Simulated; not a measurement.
**TaH3O3F2: molecular dynamics (part 1 of 2)**

The run: molecular dynamics of TaH3O3F2. Method and program: RKS PBE/def2-SVP.

One setting was made poor on purpose. It belongs to a series of runs on one base structure; here: dynamics from the start.

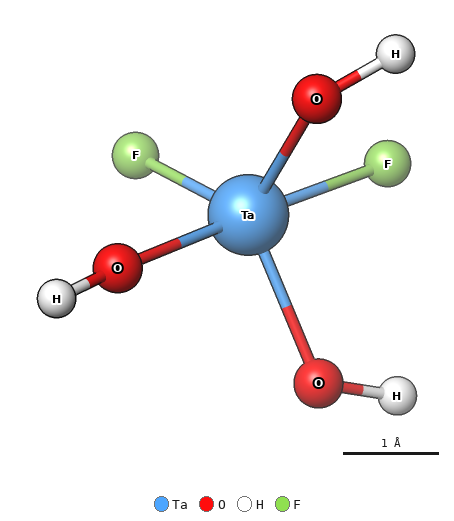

Fig. 1: The structure as given in the input (ball-and-stick view, seen at a tilt). Sticks mark near contacts. Bond lengths as drawn: F–Ta 1.90 to 1.93 Å, H–O 0.97 to 0.98 Å and O–Ta 1.89 to 1.92 Å.

### Input
```yaml
crystal:
  periodic: [false, false, false]
  atoms:
    - { symbol: Ta, position_ang: [-0.117909, -0.183565, 0.004038] }
    - { symbol: O, position_ang: [1.805722, -0.179617, -0.041441] }
    - { symbol: H, position_ang: [2.294625, -0.05717, 0.794165] }
    - { symbol: F, position_ang: [0.051783, -0.00056, 1.920545] }
    - { symbol: O, position_ang: [-0.244754, -0.284359, -1.878423] }
    - { symbol: H, position_ang: [-0.274495, -0.259614, -2.844111] }
    - { symbol: O, position_ang: [-1.041806, 1.503967, 0.05455] }
    - { symbol: H, position_ang: [-1.129202, 1.96319, 0.911163] }
    - { symbol: F, position_ang: [-1.062062, -1.801374, 0.306113] }
basis:
  gaussian: { orbitals: def2-SVP }
hamiltonian:
  xc: pbe
md:
  timestep: 2.5
  n_steps: 40
  ensemble: nve
  temperature: 200.0
  initial_velocities: maxwell_boltzmann
  seed: 710272
```

Command:
```bash
dft run input.yaml --threads 4 --pin off --max-ram 5120MiB --backend cpu --events-out ev --progress --plain --runs-dir out
```

### What the program printed
```
Engine: dft, x86_64-unknown-linux-gnu
Functional definition: PBE
  parameter kappa = 0.804
  parameter beta = 0.06672455060314922
  exchange = pbe_x(kappa = kappa, mu = beta*pi^2/3)
  correlation = pbe_c(beta = beta)
1203 factors; their error is unknown
mean field evaluation 1: about -13144.4475 eV, gradient 1.1e2 eV
mean field evaluation 2: about -12908.5843 eV, gradient 3.3e2 eV
mean field evaluation 4: about -13162.3184 eV, gradient 3.4e1 eV
mean field evaluation 8: about -13164.2113 eV, gradient 6.6e-1 eV
mean field evaluation 16: about -13164.1590 eV, gradient 6.9e-4 eV
mean field -13164.15899148 eV, -483.7739199494 hartree, gradient 2.7e-5 eV, S^2 0.000000; 0 other end points of the search recorded, 0 dependent functions left out
the calculation of the forces begins
reference -13164.15905754 eV, -483.7739223772 hartree; 29, 29 occupied and 88, 88 virtual orbitals, 1203 factors
md step     0: t =     0.00 fs  T =   200.0 K  F+E_penalty+E_count = -13164.15899148 eV  E_kin = 0.180964 eV  conserved = -13163.97802748 eV  (30 SCF iters)
these checks for a lower state are left out or cut short: starts, cluster_reference, orbital_swaps, neighbouring_geometries, increment
1203 factors; their error is unknown
mean field -13164.06005736 eV, -483.7702841877 hartree, gradient 2.7e-5 eV, S^2 0.000000; 0 other end points of the search recorded, 0 dependent functions left out
[... from here on the field's lines of each further geometry are left out, up to the last ...]
md step     1: t =     2.50 fs  T =   169.1 K  F+E_penalty+E_count = -13164.06005736 eV  E_kin = 0.152982 eV  conserved = -13163.90707574 eV  (31 SCF iters)
md step     2: t =     5.00 fs  T =   148.5 K  F+E_penalty+E_count = -13164.01271306 eV  E_kin = 0.134353 eV  conserved = -13163.87835966 eV  (31 SCF iters)
md step     3: t =     7.50 fs  T =   157.5 K  F+E_penalty+E_count = -13164.10520329 eV  E_kin = 0.142550 eV  conserved = -13163.96265283 eV  (31 SCF iters)
md step     4: t =    10.00 fs  T =   124.6 K  F+E_penalty+E_count = -13163.94357253 eV  E_kin = 0.112767 eV  conserved = -13163.83080575 eV  (31 SCF iters)
md step     5: t =    12.50 fs  T =    91.7 K  F+E_penalty+E_count = -13163.72834968 eV  E_kin = 0.082945 eV  conserved = -13163.64540501 eV  (37 SCF iters)
md step     6: t =    15.00 fs  T =   242.2 K  F+E_penalty+E_count = -13164.00312382 eV  E_kin = 0.219172 eV  conserved = -13163.78395161 eV  (31 SCF iters)
md step     7: t =    17.50 fs  T =   803.0 K  F+E_penalty+E_count = -13162.94662635 eV  E_kin = 0.726596 eV  conserved = -13162.22003061 eV  (38 SCF iters)
md step     8: t =    20.00 fs  T =  3503.7 K  F+E_penalty+E_count = -13160.83351320 eV  E_kin = 3.170233 eV  conserved = -13157.66328005 eV  (69 SCF iters)
md step     9: t =    22.50 fs  T =  1216.4 K  F+E_penalty+E_count = -13158.90760881 eV  E_kin = 1.100648 eV  conserved = -13157.80696077 eV  (42 SCF iters)
md step    10: t =    25.00 fs  T =   403.6 K  F+E_penalty+E_count = -13158.19175918 eV  E_kin = 0.365224 eV  conserved = -13157.82653483 eV  (59 SCF iters)
md step    11: t =    27.50 fs  T =   140.5 K  F+E_penalty+E_count = -13158.00107610 eV  E_kin = 0.127120 eV  conserved = -13157.87395623 eV  (55 SCF iters)
md step    12: t =    30.00 fs  T =   112.9 K  F+E_penalty+E_count = -13157.91773506 eV  E_kin = 0.102170 eV  conserved = -13157.81556474 eV  (46 SCF iters)
md step    13: t =    32.50 fs  T =   300.8 K  F+E_penalty+E_count = -13158.01836550 eV  E_kin = 0.272203 eV  conserved = -13157.74616276 eV  (50 SCF iters)
md step    14: t =    35.00 fs  T =   896.8 K  F+E_penalty+E_count = -13158.59967379 eV  E_kin = 0.811475 eV  conserved = -13157.78819838 eV  (84 SCF iters)
md step    15: t =    37.50 fs  T =  2311.7 K  F+E_penalty+E_count = -13159.47774235 eV  E_kin = 2.091654 eV  conserved = -13157.38608877 eV  (41 SCF iters)
md step    16: t =    40.00 fs  T =  5913.6 K  F+E_penalty+E_count = -13162.35045526 eV  E_kin = 5.350762 eV  conserved = -13156.99969330 eV  (67 SCF iters)
md step    17: t =    42.50 fs  T = 21203146.5 K  F+E_penalty+E_count = -12977.90176882 eV  E_kin = 19185.030871 eV  conserved = 6207.12910231 eV  (45 SCF iters)
md step    18: t =    45.00 fs  T = 86510097.5 K  F+E_penalty+E_count = -13150.23065932 eV  E_kin = 78276.065781 eV  conserved = 65125.83512154 eV  (136 SCF iters)
md step    19: t =    47.50 fs  T = 86509432.2 K  F+E_penalty+E_count = -13149.80331263 eV  E_kin = 78275.463806 eV  conserved = 65125.66049337 eV  (497 SCF iters)
md step    20: t =    50.00 fs  T = 86509302.2 K  F+E_penalty+E_count = -13149.67840695 eV  E_kin = 78275.346197 eV  conserved = 65125.66779002 eV  (341 SCF iters)
md step    21: t =    52.50 fs  T = 86509502.7 K  F+E_penalty+E_count = -13150.26033764 eV  E_kin = 78275.527620 eV  conserved = 65125.26728273 eV  (337 SCF iters)
md step    22: t =    55.00 fs  T = 86509778.6 K  F+E_penalty+E_count = -13149.81954910 eV  E_kin = 78275.777259 eV  conserved = 65125.95770987 eV  (1049 SCF iters)
md step    23: t =    57.50 fs  T = 86510982.4 K  F+E_penalty+E_count = -13148.94837855 eV  E_kin = 78276.866422 eV  conserved = 65127.91804376 eV  (386 SCF iters)
md step    24: t =    60.00 fs  T = 86510068.0 K  F+E_penalty+E_count = -13148.23863949 eV  E_kin = 78276.039081 eV  conserved = 65127.80044156 eV  (379 SCF iters)
md step    25: t =    62.50 fs  T = 86509821.8 K  F+E_penalty+E_count = -13148.03745922 eV  E_kin = 78275.816332 eV  conserved = 65127.77887262 eV  (271 SCF iters)
md step    26: t =    65.00 fs  T = 86509760.3 K  F+E_penalty+E_count = -13147.99446709 eV  E_kin = 78275.760661 eV  conserved = 65127.76619352 eV  (338 SCF iters)
md step    27: t =    67.50 fs  T = 86509738.7 K  F+E_penalty+E_count = -13147.96651975 eV  E_kin = 78275.741161 eV  conserved = 65127.77464092 eV  (352 SCF iters)
md step    28: t =    70.00 fs  T = 86509700.2 K  F+E_penalty+E_count = -13147.92501117 eV  E_kin = 78275.706321 eV  conserved = 65127.78130969 eV  (314 SCF iters)
md step    29: t =    72.50 fs  T = 86509742.3 K  F+E_penalty+E_count = -13147.97506190 eV  E_kin = 78275.744353 eV  conserved = 65127.76929100 eV  (293 SCF iters)
md step    30: t =    75.00 fs  T = 86509830.9 K  F+E_penalty+E_count = -13148.03970941 eV  E_kin = 78275.824525 eV  conserved = 65127.78481554 eV  (369 SCF iters)
md step    31: t =    77.50 fs  T = 86509930.7 K  F+E_penalty+E_count = -13148.11904076 eV  E_kin = 78275.914872 eV  conserved = 65127.79583122 eV  (292 SCF iters)
md step    32: t =    80.00 fs  T = 86510087.2 K  F+E_penalty+E_count = -13148.28833296 eV  E_kin = 78276.056416 eV  conserved = 65127.76808274 eV  (256 SCF iters)
md step    33: t =    82.50 fs  T = 86510166.1 K  F+E_penalty+E_count = -13148.32745955 eV  E_kin = 78276.127806 eV  conserved = 65127.80034645 eV  (318 SCF iters)
md step    34: t =    85.00 fs  T = 86510145.6 K  F+E_penalty+E_count = -13148.27776885 eV  E_kin = 78276.109288 eV  conserved = 65127.83151949 eV  (342 SCF iters)
md step    35: t =    87.50 fs  T = 86510151.8 K  F+E_penalty+E_count = -13148.32241578 eV  E_kin = 78276.114947 eV  conserved = 65127.79253092 eV  (342 SCF iters)
md step    36: t =    90.00 fs  T = 86510133.7 K  F+E_penalty+E_count = -13148.19536127 eV  E_kin = 78276.098534 eV  conserved = 65127.90317232 eV  (353 SCF iters)
md step    37: t =    92.50 fs  T = 86510184.9 K  F+E_penalty+E_count = -13148.12895561 eV  E_kin = 78276.144848 eV  conserved = 65128.01589212 eV  (254 SCF iters)
md step    38: t =    95.00 fs  T = 86510426.4 K  F+E_penalty+E_count = -13148.41715290 eV  E_kin = 78276.363337 eV  conserved = 65127.94618439 eV  (332 SCF iters)
md step    39: t =    97.50 fs  T = 86510713.7 K  F+E_penalty+E_count = -13148.05842065 eV  E_kin = 78276.623328 eV  conserved = 65128.56490736 eV  (341 SCF iters)
the calculation of the forces begins
reference -13147.45641297 eV, -483.1601115105 hartree; 29, 29 occupied and 88, 88 virtual orbitals, 1203 factors
1203 factors; their error is unknown
mean field evaluation 1248: about -12376.0219 eV, gradient 3.3e2 eV
mean field evaluation 1280: about -13147.4563 eV, gradient 9.0e-5 eV
mean field evaluation 1312: about -13147.4563 eV, gradient 1.1e-1 eV
mean field evaluation 1344: about -13147.4563 eV, gradient 1.5e-2 eV
mean field evaluation 1376: about -13147.4563 eV, gradient 5.4e-6 eV
mean field -13147.45632304 eV, -483.1601082057 hartree, gradient 2.6e-10 eV, S^2 0.000000; 7 other end points of the search recorded, 0 dependent functions left out
the calculation of the forces begins
reference -13147.45641297 eV, -483.1601115105 hartree; 29, 29 occupied and 88, 88 virtual orbitals, 1203 factors
md step    40: t =   100.00 fs  T = 86511627.8 K  F+E_penalty+E_count = -13147.45632304 eV  E_kin = 78277.450399 eV  conserved = 65129.99407562 eV  (798 SCF iters)
```

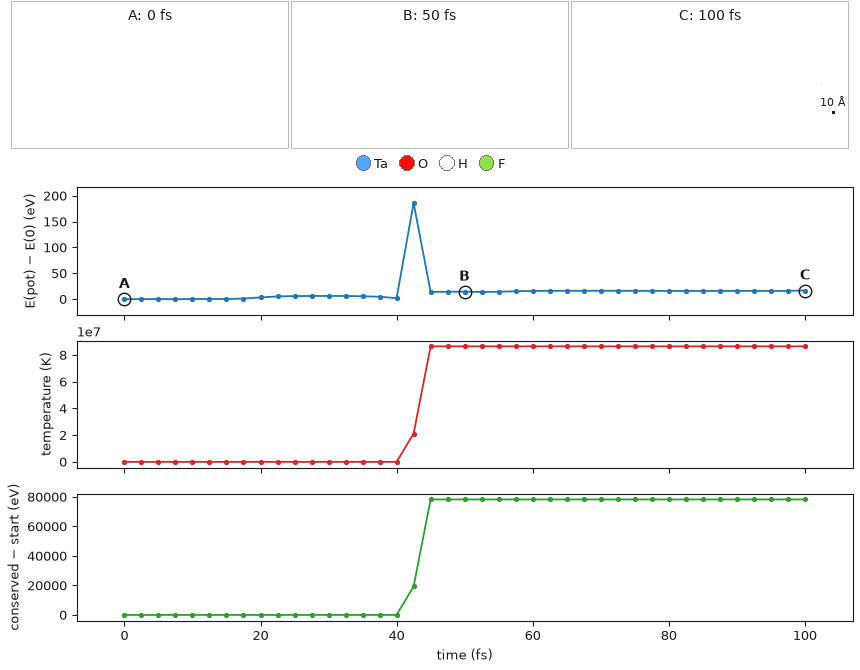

Fig. 2: Frames of the molecular dynamics (ball-and-stick, seen at a tilt) above the curves, on which the letters mark them. The trajectory kept here has 41 frames over 100 fs. The temperature starts at 200 K, ranges from 92 to 86511628 K and averages 86510086 K over the second half. The potential energy ends 16.703 eV above its first value. The conserved quantity stays within 78000 eV. After an unweighted best fit of the last frame on the first, the root-mean-square displacement is 684.76 Å, and H6 has moved furthest (1933.03 Å).

```
Total energy: -13147.45641297 eV, -483.1601115105 hartree
Atom 0 at    -0.100475    -0.173189     0.133005 Å, force     0.122073     0.770587     0.863046 eV/Å
Atom 1 at     1.540615    -0.197643    -0.598933 Å, force    -0.832922     0.119533     1.062442 eV/Å
Atom 2 at     2.801872     0.409844     0.702592 Å, force    -0.429323    -0.169104    -0.464776 eV/Å
Atom 3 at    -0.065340    -0.063174     2.057006 Å, force     0.278737    -0.106285    -1.404137 eV/Å
Atom 4 at    21.027901    10.590762   132.089674 Å, force    -0.000004    -0.000002    -0.000025 eV/Å
Atom 5 at  -338.594332  -173.493433 -2127.195522 Å, force    -0.000000     0.000000     0.000000 eV/Å
Atom 6 at    -0.957420     1.524295    -0.352089 Å, force     1.814717     1.192715    -4.655954 eV/Å
Atom 7 at    -0.628474     2.176546    -1.468771 Å, force    -1.287141    -2.769020     4.767341 eV/Å
Atom 8 at    -0.976216    -1.842535    -0.221390 Å, force     0.333862     0.961575    -0.167939 eV/Å
Dipole moment:     0.667763     0.867998     4.994374 e Å
```

### Trajectory as extended XYZ (Å, eV, eV/Å), 23 of the 41 frames kept, from step=0 to step=40
```
9
Properties=species:S:1:pos:R:3:forces:R:3 step=0 time_fs=0.0 energy=-13164.15899 temperature=200.0
Ta   -0.1179   -0.1836    0.0040   -0.0023  -0.0050   0.0004
O     1.8057   -0.1796   -0.0414    0.0001   0.0004   0.0008
H     2.2946   -0.0572    0.7942    0.0009  -0.0001   0.0000
F     0.0518   -0.0006    1.9205    0.0006   0.0004  -0.0018
O    -0.2448   -0.2844   -1.8784   -0.0004   0.0005   0.0012
H    -0.2745   -0.2596   -2.8441    0.0008  -0.0004  -0.0010
O    -1.0418    1.5040    0.0546   -0.0011   0.0009   0.0005
H    -1.1292    1.9632    0.9112    0.0001   0.0011   0.0006
F    -1.0621   -1.8014    0.3061    0.0013   0.0022  -0.0007
9
Properties=species:S:1:pos:R:3:forces:R:3 step=2 time_fs=5.0 energy=-13164.01271 temperature=148.5
Ta   -0.1204   -0.1841    0.0053    0.1164   0.2188   0.0300
O     1.8078   -0.1734   -0.0429   -0.8330  -0.1192  -1.2163
H     2.2685   -0.1576    0.7870    0.7233   0.0879   1.2428
F     0.0534    0.0001    1.9259   -0.0117  -0.1346  -0.1406
O    -0.2445   -0.2749   -1.8836   -0.2149  -0.0529  -2.5692
H    -0.3208   -0.2671   -2.9137    0.2239  -0.0050   2.7613
O    -1.0183    1.5074    0.0503   -0.2563   0.2772   0.1094
H    -1.2689    2.0589    0.8222    0.2264  -0.3333  -0.2191
F    -1.0504   -1.8126    0.3070    0.0258   0.0611   0.0017
9
Properties=species:S:1:pos:R:3:forces:R:3 step=4 time_fs=10.0 energy=-13163.94357 temperature=124.6
Ta   -0.1228   -0.1843    0.0065    0.1462   0.3901  -0.0763
O     1.8059   -0.1683   -0.0483    0.6023  -0.2938   1.4353
H     2.2804   -0.2495    0.8465   -0.7776   0.2400  -1.4522
F     0.0549   -0.0009    1.9295   -0.0459  -0.2282  -0.2257
O    -0.2454   -0.2665   -1.8970    0.4035  -0.1168   4.2437
H    -0.3461   -0.2715   -2.7984   -0.3780   0.0029  -3.7720
O    -0.9975    1.5129    0.0453   -0.1771   0.0130  -0.2645
H    -1.3701    2.1060    0.7188    0.1642  -0.1393   0.1297
F    -1.0384   -1.8229    0.3078    0.0625   0.1320  -0.0180
9
Properties=species:S:1:pos:R:3:forces:R:3 step=5 time_fs=12.5 energy=-13163.72835 temperature=91.7
Ta   -0.1239   -0.1842    0.0071    0.1820   0.4099   0.0088
O     1.8065   -0.1670   -0.0463   -0.5886  -0.0946  -0.7183
H     2.2464   -0.2788    0.7999    0.4403   0.0368   0.7476
F     0.0554   -0.0024    1.9303   -0.0475  -0.2470  -0.2021
O    -0.2443   -0.2629   -1.8865   -0.5719  -0.2198  -4.0643
H    -0.3812   -0.2730   -2.9735    0.5818   0.0654   4.3530
O    -0.9880    1.5155    0.0412   -0.3131   0.2167  -0.1254
H    -1.4079    2.1201    0.6817    0.2694  -0.2884   0.0077
F    -1.0321   -1.8275    0.3081    0.0477   0.1211  -0.0070
9
Properties=species:S:1:pos:R:3:forces:R:3 step=7 time_fs=17.5 energy=-13162.94663 temperature=803.0
Ta   -0.1259   -0.1837    0.0083    0.2211   0.3809  -0.1931
O     1.8010   -0.1655   -0.0504    0.5639  -0.4595   1.4072
H     2.2585   -0.3317    0.8417   -0.7126   0.4069  -1.4308
F     0.0559   -0.0078    1.9299   -0.0909  -0.2522  -0.2079
O    -0.2475   -0.2583   -1.9017    2.2155  -0.0745  16.0934
H    -0.3642   -0.2653   -2.6949   -2.2062  -0.1067 -15.5553
O    -0.9716    1.5219    0.0303   -0.2346   0.0901  -0.1837
H    -1.4506    2.1181    0.6303    0.1876  -0.1616   0.1079
F    -1.0190   -1.8354    0.3087    0.0561   0.1766  -0.0377
```

Timing: the PBE/def2-SVP dynamics run behind this (9 atoms in its input) took 5.1 min on 4 threads of Intel Xeon at 2.6 GHz (Ice Lake), with a peak memory of 0.26 GiB. The host was shared, and the program was a development build.
